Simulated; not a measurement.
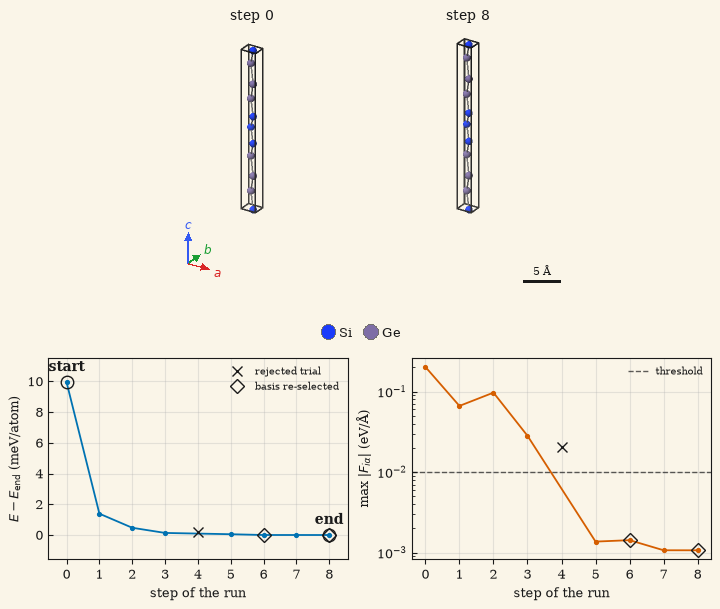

First and last geometry of a relaxation of a crystal of Si2Ge3 (a generated structure, set up in P-6m2), with the history of the run. A ball-and-stick model of the cell of the calculation, seen slightly off an axis.

Computed with an electronic-structure code, DFT PBE, scalar-relativistic, plane waves, PAW. Set-up: plane-wave cutoff 420 eV; k-point mesh 12 × 12 × 2; occupations gaussian; smearing width 0.1 eV; no spin polarisation; cell and atoms relaxed; force threshold 0.01 eV/Å; at most 80 steps.

Question: Did the run converge, and what did it change?

Answer: It converged. The largest moves relative to the cell, 0.097 Å, are those of Ge atoms. By element the largest moves are Ge 0.097 Å, Si 0.018 Å. The drawn cell changes as follows: a = b 3.012 → 2.970 Å (−1.4 %), c 22.263 → 23.063 Å (+3.6 %); the volume changes by +0.7 %. Among the contacts that change: Ge–Ge 2.975 → 3.061 Å, Ge–Si 2.747 → 2.827 Å, Si–Si 2.567 → 2.615 Å, Ge–Ge 3.012 → 2.970 Å. Bond angles that change, for instance: Si–Si–Ge 98.1° → 101.7°, Si–Si–Si 94.7° → 98.1°, Ge–Si–Ge 66.5° → 63.4°. The space group stays P-6m2 (No. 187). The energy falls by 9.9 meV per atom in 5 accepted moves (8 points after the start). Largest force component: 0.2 eV/Å at the start, 0.0011 eV/Å at the end. The pressure goes from 0.89 to −0.01 GPa. The line search rejected the trial step at point 4 of the run, counted from 0. At 2 points the geometry stayed and the basis and grid were re-selected for the new cell (energy shift of 0.1 meV per atom at most each time).

```csv
step,"E − E(0), meV/atom","largest force component, eV/Å","pressure, GPa","volume, Å³/atom",note
0,0.00,0.2022,0.89,17.496,
1,-8.56,0.0663,0.20,17.626,
2,-9.48,0.0970,0.07,17.640,
3,-9.81,0.0282,0.24,17.554,
4,-9.77,0.0206,-0.33,17.686,rejected
5,-9.90,0.0014,0.00,17.607,
6,-9.95,0.0014,0.01,17.607,"same geometry, new basis"
7,-9.95,0.0011,-0.01,17.613,
8,-9.95,0.0011,-0.01,17.613,"same geometry, new basis"
```

Run time: the PBE cell relaxation behind this (10 atoms in its input) needed 6.9 min (wall time) on one thread of Intel Xeon at 2.7 GHz, with a peak memory of 0.62 GiB. Launch command: `dft run input.yaml --threads 1 --pin off --max-ram 2560MiB --backend cpu --events-out ev --progress --plain --runs-dir out`. The host was shared with other jobs. The program was a development build.
